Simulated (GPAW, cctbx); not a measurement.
# Spherical atoms fitted to a bonded crystal: MnO₂

MnO₂, tetragonal, space group P4₂/mnm (No. 136), a = 4.469 Å and c = 2.896 Å. X-ray intensities were simulated from a PBE density from GPAW (a 550 eV cutoff and 4 × 4 × 7 k-points), with known thermal motion and noise (60,000 counts for the strongest reflection, and 0.5 % on top), and then refined in cctbx with spherical atoms, as is usual. The goodness of fit tells how far the misfit exceeds the noise, for three ranges of the data; d is the spacing of the reflecting planes.

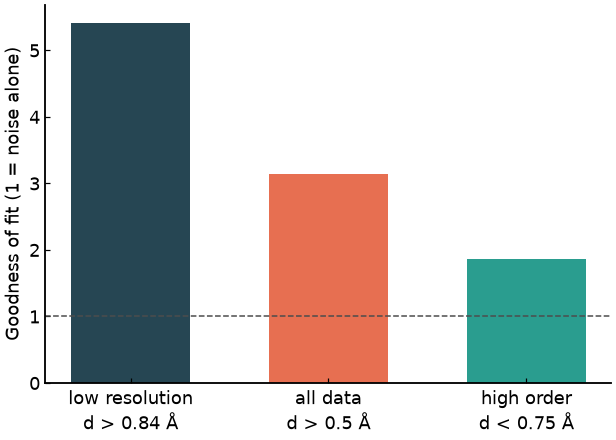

With the low-resolution data alone the goodness of fit is 5.4, with the high-order data 1.9. The misfit shrinks towards high angles but doesn't vanish. In all three fits the displacement parameters stay within 5 % or three standard uncertainties of the true ones.

Measured cost of the runs behind these results (MnO2), on shared hosts:

| program | run | level | atoms | k-mesh | cutoff | hardware | runs | wall time |
| --- | --- | --- | --- | --- | --- | --- | --- | --- |
| GPAW | SCF and density | PBE, spin-polarised | 6 | 7×4×4 | 550 eV | 4 MPI ranks of Arm Neoverse V1 | 1 | 30 s |
| cctbx | simulated reflections | – | – | – | – | 1 thread of Arm Neoverse V1 | 1 | 0.28 s |
| cctbx | refinement | – | – | – | – | 1 thread of Arm Neoverse V1 | 3 | 0.34 to 0.35 s each |

Each time is that of one step. Some steps read the files of earlier runs, which need not all be listed here.
